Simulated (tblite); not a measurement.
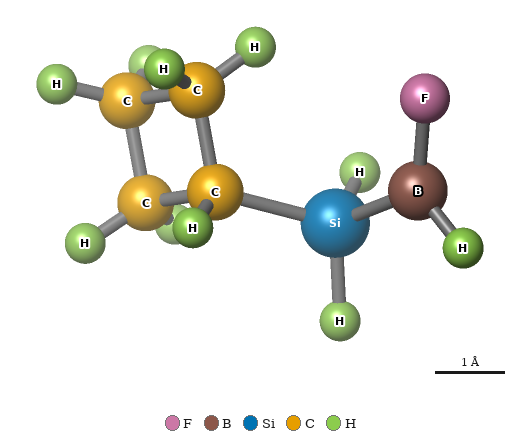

*The starting structure (ball-and-stick view, seen at a tilt).*

Geometry relaxation, with input and output: C₄H₁₀BFSi (part 1 of 4)

- system: C₄H₁₀BFSi, SMILES FB[SiH2]C1CCC1
- method: GFN2-xTB geometry optimisation, gas phase (tblite 0.8.0)

It belongs to a series of runs on one base structure; here: H on Si replaced by cBu.

The input
```
{"job": {"kind": "relax", "xc": "GFN2-xTB", "basis": "xTB"}, "charge": 0, "multiplicity": 1}
F      2.360200     2.112400     1.164800
B      2.687800     0.736000     0.922700
Si     1.560900    -0.376500    -0.177800
C     -0.177700    -0.437400     0.556300
C     -1.204700    -1.132800    -0.324100
C     -1.984600     0.173700    -0.442900
C     -0.952900     0.866800     0.444800
H      3.666600     0.274200     1.431300
H      1.486300     0.197800    -1.532000
H      2.102900    -1.733200    -0.249200
H     -0.186500    -0.851700     1.598900
H     -0.811600    -1.470900    -1.313500
H     -1.780900    -1.916100     0.217600
H     -1.983500     0.579500    -1.478300
H     -2.987600     0.124100     0.034600
H     -1.389100     1.186400     1.433200
H     -0.412700     1.679800    -0.082600
```

The first line tells a small driver script what to run in tblite; the rest is the geometry in Å.

Machine: 1 CPU thread, shared host.

Command:
```bash
OMP_NUM_THREADS=1 python <driver script> task.json out
```

The program's output
```
step      E/eV     max force
  0    -580.87770    3.144
  1    -581.16434    1.454
  2    -581.23374    1.510
  3    -581.27351    0.617
  4    -581.31631    0.557
  5    -581.33133    0.462
  6    -581.35080    0.414
  7    -581.35773    0.284
  8    -581.36335    0.180
  9    -581.36646    0.152
 10    -581.36905    0.104
 11    -581.37102    0.096
 12    -581.37274    0.087
 13    -581.37383    0.068
 14    -581.37432    0.046
 15    -581.37454    0.037
 16    -581.37472    0.035
 17    -581.37488    0.030
 18    -581.37500    0.028
 19    -581.37509    0.025
 20    -581.37520    0.024
 21    -581.37531    0.028
 22    -581.37541    0.026
 23    -581.37547    0.016
 24    -581.37553    0.020
 25    -581.37558    0.022
 26    -581.37563    0.016
 27    -581.37567    0.016
 28    -581.37571    0.020
 29    -581.37575    0.020
 30    -581.37579    0.019
 31    -581.37582    0.015
 32    -581.37585    0.016
 33    -581.37587    0.015
 34    -581.37590    0.015
 35    -581.37592    0.014
 36    -581.37595    0.021
 37    -581.37600    0.029
 38    -581.37606    0.027
 39    -581.37613    0.021
 40    -581.37617    0.018
 41    -581.37622    0.022
 42    -581.37630    0.034
 43    -581.37642    0.041
 44    -581.37657    0.041
 45    -581.37673    0.037
 46    -581.37689    0.039
 47    -581.37706    0.052
 48    -581.37727    0.046
 49    -581.37747    0.040
 50    -581.37766    0.036
 51    -581.37786    0.040
 52    -581.37807    0.049
 53    -581.37826    0.035
 54    -581.37831    0.058
 55    -581.37844    0.028
 56    -581.37851    0.028
 57    -581.37875    0.024
 58    -581.37892    0.030
 59    -581.37916    0.031
 60    -581.37938    0.030
 61    -581.37962    0.035
 62    -581.37989    0.059
 63    -581.38007    0.071
 64    -581.38054    0.040
 65    -581.38090    0.029
 66    -581.38122    0.029
 67    -581.38141    0.041
 68    -581.38167    0.060
 69    -581.38198    0.046
 70    -581.38239    0.051
 71    -581.38283    0.042
 72    -581.38317    0.040
 73    -581.38320    0.107
 74    -581.38355    0.041
 75    -581.38373    0.034
 76    -581.38410    0.053
 77    -581.38426    0.045
 78    -581.38442    0.025
 79    -581.38457    0.028
 80    -581.38477    0.031
 81    -581.38499    0.032
 82    -581.38520    0.073
 83    -581.38542    0.055
 84    -581.38575    0.051
 85    -581.38619    0.031
 86    -581.38644    0.026
 87    -581.38667    0.024
 88    -581.38679    0.020
 89    -581.38687    0.020
 90    -581.38693    0.022
 91    -581.38698    0.017
 92    -581.38704    0.022
 93    -581.38710    0.015
 94    -581.38714    0.013
 95    -581.38718    0.015
 96    -581.38720    0.018
 97    -581.38723    0.020
 98    -581.38727    0.017
 99    -581.38731    0.012
100    -581.38733    0.013
101    -581.38736    0.011
102    -581.38739    0.013
103    -581.38742    0.013
104    -581.38744    0.008
```

Trajectory as extended XYZ (Å, eV, eV/Å), 47 of the 105 frames kept, from step=0 to step=104
```
17
Properties=species:S:1:pos:R:3:forces:R:3 step=0 energy=-580.87770
F     2.3602    2.1124    1.1648    0.9300  -2.9770  -0.3950
B     2.6878    0.7360    0.9227   -0.0150   2.5800   0.9220
Si    1.5609   -0.3765   -0.1778    0.1780   0.1740  -0.1260
C    -0.1777   -0.4374    0.5563    0.3540  -0.6660   0.8810
C    -1.2047   -1.1328   -0.3241   -0.5160  -0.8140  -0.4960
C    -1.9846    0.1737   -0.4429   -0.5020   0.3190  -0.3000
C    -0.9529    0.8668    0.4448   -0.3590   0.8780   0.7100
H     3.6666    0.2742    1.4313   -0.3350   0.7290  -0.0030
H     1.4863    0.1978   -1.5320   -0.1300  -0.1830  -0.1460
H     2.1029   -1.7332   -0.2492   -0.0720  -0.2280  -0.1750
H    -0.1865   -0.8517    1.5989    0.1420   0.3220  -0.7370
H    -0.8116   -1.4709   -1.3135   -0.3950  -0.1620   0.9260
H    -1.7809   -1.9161    0.2176    0.5020   0.2230  -0.7120
H    -1.9835    0.5795   -1.4783   -0.4880  -0.2620   0.7410
H    -2.9876    0.1241    0.0346    0.4960   0.1920  -0.7490
H    -1.3891    1.1864    1.4332    0.5940   0.1430  -1.0260
H    -0.4127    1.6798   -0.0826   -0.3830  -0.2670   0.6840
17
Properties=species:S:1:pos:R:3:forces:R:3 step=2 energy=-581.23374
F     2.3890    2.0332    1.1568    0.0670   0.9120   0.3340
B     2.6879    0.7949    0.9448    0.2930  -1.4590  -0.2550
Si    1.5702   -0.3678   -0.1771    0.1890   0.1560   0.1370
C    -0.1747   -0.4503    0.5681   -0.0050   0.0670  -0.2800
C    -1.2175   -1.1418   -0.3312   -0.0090   0.2200   0.1290
C    -1.9893    0.1790   -0.4444    0.1130  -0.0310   0.1040
C    -0.9612    0.8765    0.4567    0.0790  -0.3020  -0.1490
H     3.6559    0.3027    1.4328   -0.0240   0.6270   0.1780
H     1.4812    0.1910   -1.5379   -0.1160  -0.1680  -0.1070
H     2.1001   -1.7400   -0.2556   -0.0920  -0.0150  -0.1340
H    -0.1818   -0.8451    1.5836    0.0820  -0.0340   0.0250
H    -0.8230   -1.4798   -1.2880   -0.1090  -0.2730   0.1810
H    -1.7684   -1.9149    0.1955    0.0030  -0.2370  -0.2660
H    -2.0012    0.5733   -1.4587   -0.3320   0.0150   0.0980
H    -2.9767    0.1309    0.0102   -0.1110   0.1290  -0.3320
H    -1.3733    1.1960    1.4079    0.0760   0.3380  -0.0080
H    -0.4240    1.6743   -0.0598   -0.1030   0.0560   0.3430
17
Properties=species:S:1:pos:R:3:forces:R:3 step=5 energy=-581.33133
F     2.4152    2.0303    1.1719    0.0770  -0.1240   0.0090
B     2.6985    0.7611    0.9436    0.0330   0.3530   0.1110
Si    1.5825   -0.3610   -0.1748   -0.1100  -0.1790  -0.1840
C    -0.1708   -0.4518    0.5574    0.0340  -0.0010   0.0740
C    -1.2220   -1.1363   -0.3259    0.0300  -0.1790  -0.0280
C    -1.9871    0.1789   -0.4399   -0.1200  -0.0100  -0.0570
C    -0.9596    0.8643    0.4562   -0.0110   0.1530   0.0840
H     3.6634    0.3582    1.4551    0.3610   0.0810   0.2770
H     1.4696    0.1731   -1.5474   -0.0620  -0.1220  -0.0230
H     2.0902   -1.7428   -0.2701   -0.0710   0.0010  -0.1050
H    -0.1721   -0.8449    1.5767    0.0870  -0.0330  -0.0260
H    -0.8350   -1.5060   -1.2676    0.0260  -0.1170  -0.1330
H    -1.7652   -1.9345    0.1678   -0.0900  -0.1220   0.0300
H    -2.0340    0.5740   -1.4476   -0.0540   0.0760  -0.1360
H    -2.9860    0.1440   -0.0231   -0.2080   0.0330   0.0200
H    -1.3611    1.2253    1.3982   -0.0190   0.0500   0.1150
H    -0.4333    1.6801   -0.0267    0.0950   0.1400  -0.0280
17
Properties=species:S:1:pos:R:3:forces:R:3 step=7 energy=-581.35773
F     2.4305    2.0278    1.1806   -0.0500  -0.0250  -0.0380
B     2.7095    0.7611    0.9499    0.2100   0.1400   0.1310
Si    1.5822   -0.3679   -0.1842    0.0420   0.0620   0.0640
C    -0.1687   -0.4516    0.5557   -0.1150   0.0070   0.0050
C    -1.2229   -1.1443   -0.3253   -0.0890  -0.0250  -0.0730
C    -1.9937    0.1779   -0.4412   -0.0550   0.0120  -0.0270
C    -0.9602    0.8678    0.4600   -0.0910   0.0790  -0.0260
H     3.6905    0.3905    1.4842    0.0830   0.0140   0.0770
H     1.4595    0.1561   -1.5544   -0.0500  -0.0640  -0.0770
H     2.0809   -1.7452   -0.2848   -0.0220  -0.1060  -0.0920
H    -0.1612   -0.8477    1.5728    0.0600  -0.0280   0.0070
H    -0.8386   -1.5261   -1.2677    0.0130   0.0190  -0.0630
H    -1.7701   -1.9518    0.1576   -0.0260   0.0370   0.0790
H    -2.0523    0.5793   -1.4515    0.0730  -0.0080  -0.0080
H    -3.0042    0.1521   -0.0369    0.0090  -0.0240   0.0630
H    -1.3572    1.2419    1.4025   -0.0290  -0.0920   0.0520
H    -0.4310    1.6922   -0.0137    0.0370   0.0020  -0.0750
17
Properties=species:S:1:pos:R:3:forces:R:3 step=9 energy=-581.36646
F     2.4312    2.0291    1.1815   -0.0330   0.0730  -0.0020
B     2.7251    0.7676    0.9584    0.0820  -0.1070  -0.0140
Si    1.5842   -0.3673   -0.1833    0.0830   0.0710   0.1050
C    -0.1742   -0.4505    0.5550   -0.0050   0.0150  -0.0600
C    -1.2279   -1.1480   -0.3291   -0.0400   0.0830  -0.0020
C    -1.9993    0.1782   -0.4434    0.0100   0.0130   0.0080
C    -0.9655    0.8733    0.4594   -0.0260  -0.0660  -0.0380
H     3.7067    0.4003    1.4995    0.0270   0.0420   0.0410
H     1.4532    0.1464   -1.5607   -0.0280  -0.0560   0.0010
H     2.0761   -1.7517   -0.2953   -0.0420  -0.0140  -0.0580
H    -0.1543   -0.8504    1.5721   -0.0020   0.0060  -0.0360
H    -0.8388   -1.5307   -1.2728   -0.0450   0.0550   0.0360
H    -1.7740   -1.9548    0.1604    0.0030   0.0830   0.0190
H    -2.0527    0.5809   -1.4544    0.0440  -0.0250   0.0280
H    -3.0102    0.1528   -0.0360    0.0570  -0.0230   0.0180
H    -1.3588    1.2407    1.4080   -0.0240  -0.0750  -0.0340
H    -0.4278    1.6962   -0.0154   -0.0600  -0.0780  -0.0120
17
Properties=species:S:1:pos:R:3:forces:R:3 step=11 energy=-581.37102
F     2.4303    2.0307    1.1811    0.0230  -0.0210  -0.0050
B     2.7386    0.7687    0.9633   -0.0340  -0.0220  -0.0330
Si    1.5904   -0.3631   -0.1769    0.0170  -0.0350  -0.0160
C    -0.1769   -0.4492    0.5513    0.0920   0.0040  -0.0270
C    -1.2329   -1.1455   -0.3315    0.0550   0.0280   0.0390
C    -2.0021    0.1793   -0.4444    0.0160  -0.0020   0.0070
C    -0.9700    0.8726    0.4574    0.0410  -0.0580   0.0150
H     3.7180    0.4087    1.5111    0.0330   0.0430   0.0350
H     1.4479    0.1370   -1.5634    0.0020  -0.0430   0.0850
H     2.0703   -1.7558   -0.3052   -0.0490   0.0680  -0.0180
H    -0.1508   -0.8513    1.5686   -0.0350   0.0180  -0.0550
H    -0.8422   -1.5295   -1.2732   -0.0540   0.0430   0.0170
H    -1.7761   -1.9505    0.1632   -0.0090   0.0660   0.0060
H    -2.0501    0.5802   -1.4545    0.0040   0.0030  -0.0140
H    -3.0100    0.1517   -0.0343   -0.0030  -0.0070   0.0050
H    -1.3613    1.2347    1.4085   -0.0300  -0.0430  -0.0350
H    -0.4302    1.6933   -0.0173   -0.0680  -0.0410  -0.0050
17
Properties=species:S:1:pos:R:3:forces:R:3 step=14 energy=-581.37432
F     2.4321    2.0291    1.1799    0.0180  -0.0280  -0.0160
B     2.7466    0.7676    0.9651   -0.0050   0.0120   0.0130
Si    1.5966   -0.3629   -0.1737   -0.0050  -0.0190  -0.0090
C    -0.1713   -0.4482    0.5468    0.0060  -0.0020   0.0140
C    -1.2317   -1.1419   -0.3304    0.0200  -0.0210  -0.0090
C    -2.0026    0.1796   -0.4445    0.0080  -0.0100   0.0000
C    -0.9700    0.8681    0.4572    0.0070   0.0220   0.0050
H     3.7278    0.4196    1.5218   -0.0080   0.0220  -0.0050
H     1.4445    0.1267   -1.5581    0.0130   0.0130   0.0160
H     2.0620   -1.7538   -0.3140   -0.0010  -0.0160   0.0000
H    -0.1511   -0.8507    1.5619   -0.0050  -0.0080   0.0130
H    -0.8495   -1.5252   -1.2732   -0.0120  -0.0080  -0.0410
H    -1.7782   -1.9415    0.1665    0.0000   0.0100   0.0280
H    -2.0482    0.5800   -1.4552   -0.0100   0.0060   0.0030
H    -3.0101    0.1505   -0.0332   -0.0050   0.0020  -0.0120
H    -1.3658    1.2262    1.4062   -0.0120  -0.0180   0.0170
H    -0.4379    1.6889   -0.0195   -0.0090   0.0430  -0.0140
17
Properties=species:S:1:pos:R:3:forces:R:3 step=16 energy=-581.37472
F     2.4333    2.0280    1.1789   -0.0020   0.0190  -0.0120
B     2.7468    0.7673    0.9657    0.0040  -0.0290  -0.0010
Si    1.5968   -0.3644   -0.1740    0.0100   0.0040   0.0240
C    -0.1701   -0.4481    0.5470   -0.0170   0.0030  -0.0030
C    -1.2301   -1.1426   -0.3306   -0.0120   0.0080  -0.0120
C    -2.0021    0.1791   -0.4445    0.0070   0.0020   0.0010
C    -0.9693    0.8687    0.4575   -0.0090   0.0040  -0.0090
H     3.7285    0.4221    1.5227   -0.0030   0.0080  -0.0030
H     1.4450    0.1265   -1.5563    0.0100   0.0210  -0.0100
H     2.0609   -1.7544   -0.3148    0.0060  -0.0340  -0.0020
H    -0.1516   -0.8511    1.5619    0.0000  -0.0050   0.0110
H    -0.8512   -1.5252   -1.2757   -0.0090  -0.0100  -0.0090
H    -1.7784   -1.9399    0.1686    0.0140   0.0040   0.0130
H    -2.0486    0.5804   -1.4552   -0.0030  -0.0030   0.0130
H    -3.0105    0.1505   -0.0339    0.0150  -0.0030  -0.0130
H    -1.3671    1.2242    1.4070    0.0020  -0.0110   0.0050
H    -0.4394    1.6910   -0.0205   -0.0130   0.0210   0.0080
17
Properties=species:S:1:pos:R:3:forces:R:3 step=18 energy=-581.37500
F     2.4343    2.0276    1.1770   -0.0090   0.0170  -0.0140
B     2.7473    0.7662    0.9663    0.0010  -0.0090  -0.0040
Si    1.5978   -0.3655   -0.1728    0.0040  -0.0080   0.0070
C    -0.1699   -0.4479    0.5469   -0.0050   0.0040  -0.0110
C    -1.2296   -1.1428   -0.3316   -0.0120   0.0140   0.0010
C    -2.0014    0.1788   -0.4445   -0.0040   0.0090  -0.0040
C    -0.9694    0.8694    0.4573   -0.0080  -0.0090  -0.0020
H     3.7292    0.4246    1.5234    0.0120  -0.0070   0.0040
H     1.4462    0.1276   -1.5552    0.0130   0.0150   0.0020
H     2.0603   -1.7570   -0.3158    0.0010  -0.0150   0.0020
H    -0.1521   -0.8516    1.5623   -0.0030   0.0060  -0.0100
H    -0.8532   -1.5258   -1.2782   -0.0070  -0.0070   0.0190
H    -1.7776   -1.9381    0.1711    0.0150  -0.0020  -0.0040
H    -2.0491    0.5806   -1.4545    0.0040   0.0020  -0.0050
H    -3.0099    0.1502   -0.0351    0.0040  -0.0060  -0.0010
H    -1.3681    1.2216    1.4078    0.0060  -0.0010  -0.0030
H    -0.4417    1.6941   -0.0207   -0.0150  -0.0010   0.0240
17
Properties=species:S:1:pos:R:3:forces:R:3 step=20 energy=-581.37520
F     2.4345    2.0279    1.1745   -0.0030  -0.0120  -0.0190
B     2.7478    0.7652    0.9667    0.0020   0.0220   0.0040
Si    1.5987   -0.3670   -0.1716   -0.0030  -0.0140  -0.0170
C    -0.1700   -0.4475    0.5461    0.0090   0.0020  -0.0070
C    -1.2299   -1.1419   -0.3322    0.0030  -0.0030   0.0080
C    -2.0012    0.1793   -0.4449   -0.0110   0.0030  -0.0070
C    -0.9700    0.8694    0.4571   -0.0020  -0.0020   0.0090
H     3.7304    0.4261    1.5242    0.0090  -0.0090   0.0030
H     1.4480    0.1295   -1.5541    0.0160   0.0060   0.0170
H     2.0598   -1.7599   -0.3163   -0.0050   0.0050   0.0050
H    -0.1527   -0.8515    1.5618   -0.0030   0.0090  -0.0190
H    -0.8553   -1.5267   -1.2786    0.0000  -0.0050   0.0150
H    -1.7760   -1.9369    0.1727    0.0010  -0.0080  -0.0050
H    -2.0491    0.5809   -1.4544    0.0070   0.0080  -0.0190
H    -3.0093    0.1496   -0.0362   -0.0160  -0.0020   0.0080
H    -1.3683    1.2196    1.4082   -0.0010   0.0020   0.0050
H    -0.4445    1.6962   -0.0192   -0.0020  -0.0020   0.0170
17
Properties=species:S:1:pos:R:3:forces:R:3 step=23 energy=-581.37547
F     2.4343    2.0279    1.1685    0.0030  -0.0100  -0.0110
B     2.7490    0.7647    0.9672    0.0060  -0.0060  -0.0060
Si    1.6001   -0.3701   -0.1712    0.0060   0.0120   0.0030
C    -0.1696   -0.4465    0.5440   -0.0010   0.0040  -0.0010
C    -1.2304   -1.1412   -0.3323    0.0000  -0.0090   0.0000
C    -2.0021    0.1800   -0.4460   -0.0030  -0.0060   0.0030
C    -0.9713    0.8694    0.4576   -0.0050   0.0050   0.0030
H     3.7327    0.4272    1.5253   -0.0080   0.0040  -0.0020
H     1.4528    0.1332   -1.5509    0.0140   0.0000   0.0020
H     2.0588   -1.7638   -0.3163   -0.0060   0.0090   0.0030
H    -0.1537   -0.8505    1.5593    0.0050   0.0010  -0.0020
H    -0.8578   -1.5289   -1.2778    0.0100   0.0000  -0.0050
H    -1.7738   -1.9365    0.1745   -0.0150  -0.0040   0.0010
H    -2.0484    0.5822   -1.4561    0.0030  -0.0020   0.0050
H    -3.0103    0.1487   -0.0370   -0.0100   0.0060  -0.0050
H    -1.3691    1.2170    1.4098   -0.0110  -0.0050   0.0100
H    -0.4483    1.6993   -0.0148    0.0110   0.0010   0.0000
17
Properties=species:S:1:pos:R:3:forces:R:3 step=25 energy=-581.37558
F     2.4344    2.0272    1.1655    0.0020   0.0110  -0.0050
B     2.7498    0.7643    0.9669    0.0020  -0.0200  -0.0100
Si    1.6009   -0.3704   -0.1710   -0.0010   0.0110   0.0120
C    -0.1694   -0.4459    0.5432   -0.0090   0.0010   0.0010
C    -1.2305   -1.1417   -0.3322   -0.0070   0.0050  -0.0030
C    -2.0028    0.1798   -0.4462    0.0050   0.0000   0.0070
C    -0.9721    0.8697    0.4581   -0.0040  -0.0030  -0.0020
H     3.7330    0.4276    1.5257   -0.0010   0.0030   0.0030
H     1.4557    0.1344   -1.5496    0.0110   0.0020  -0.0120
H     2.0579   -1.7642   -0.3160   -0.0040   0.0030   0.0020
H    -0.1535   -0.8499    1.5581    0.0090  -0.0020   0.0080
H    -0.8578   -1.5297   -1.2777    0.0050   0.0020  -0.0010
H    -1.7743   -1.9368    0.1751   -0.0060   0.0040  -0.0020
H    -2.0478    0.5826   -1.4565    0.0010  -0.0080   0.0150
H    -3.0117    0.1489   -0.0376    0.0050   0.0050  -0.0120
H    -1.3702    1.2157    1.4112   -0.0060  -0.0080  -0.0020
H    -0.4486    1.7003   -0.0132    0.0000  -0.0050   0.0020
17
Properties=species:S:1:pos:R:3:forces:R:3 step=27 energy=-581.37567
F     2.4349    2.0266    1.1620    0.0060   0.0100  -0.0040
B     2.7507    0.7632    0.9661   -0.0010   0.0010  -0.0010
Si    1.6015   -0.3700   -0.1702   -0.0150  -0.0030  -0.0040
C    -0.1697   -0.4453    0.5425   -0.0040  -0.0060   0.0070
C    -1.2309   -1.1419   -0.3323   -0.0020   0.0060   0.0010
C    -2.0032    0.1796   -0.4460    0.0040   0.0040   0.0010
C    -0.9731    0.8698    0.4587    0.0010  -0.0070   0.0020
H     3.7332    0.4284    1.5263    0.0070  -0.0020   0.0060
H     1.4593    0.1357   -1.5488    0.0080   0.0010  -0.0110
H     2.0567   -1.7643   -0.3156   -0.0030   0.0020   0.0020
H    -0.1529   -0.8495    1.5573    0.0070  -0.0040   0.0100
H    -0.8575   -1.5302   -1.2777   -0.0030   0.0040   0.0040
H    -1.7752   -1.9366    0.1756    0.0010   0.0060  -0.0060
H    -2.0471    0.5825   -1.4559    0.0010  -0.0030   0.0020
H    -3.0127    0.1494   -0.0390    0.0050   0.0010  -0.0070
H    -1.3718    1.2138    1.4124   -0.0030  -0.0050  -0.0060
H    -0.4491    1.7009   -0.0115   -0.0090  -0.0060   0.0040
17
Properties=species:S:1:pos:R:3:forces:R:3 step=29 energy=-581.37575
F     2.4358    2.0267    1.1586    0.0110  -0.0010  -0.0040
B     2.7515    0.7624    0.9655   -0.0020   0.0180   0.0080
Si    1.6010   -0.3699   -0.1699   -0.0080  -0.0050  -0.0150
C    -0.1702   -0.4453    0.5425    0.0050  -0.0070   0.0100
C    -1.2315   -1.1416   -0.3324    0.0050  -0.0020   0.0050
C    -2.0032    0.1797   -0.4458   -0.0010   0.0010  -0.0070
C    -0.9739    0.8694    0.4593    0.0020  -0.0030   0.0070
H     3.7338    0.4289    1.5272    0.0010  -0.0030   0.0010
H     1.4629    0.1369   -1.5491    0.0030  -0.0020  -0.0040
H     2.0554   -1.7644   -0.3152   -0.0030   0.0000   0.0010
H    -0.1518   -0.8495    1.5575    0.0020  -0.0050   0.0070
H    -0.8576   -1.5304   -1.2773   -0.0050   0.0050   0.0030
H    -1.7759   -1.9359    0.1756   -0.0010   0.0010  -0.0030
H    -2.0466    0.5822   -1.4554    0.0030   0.0060  -0.0150
H    -3.0132    0.1499   -0.0407   -0.0030  -0.0010   0.0020
H    -1.3734    1.2119    1.4130   -0.0040   0.0000   0.0010
H    -0.4502    1.7011   -0.0097   -0.0060  -0.0010   0.0030
```

The GFN2-xTB geometry optimisation behind this (17 atoms in its input) took 0.79 s (wall time) on one thread of Arm Neoverse V1, with a peak memory of 0.17 GiB. The machine was shared with other jobs, which can slow a run.
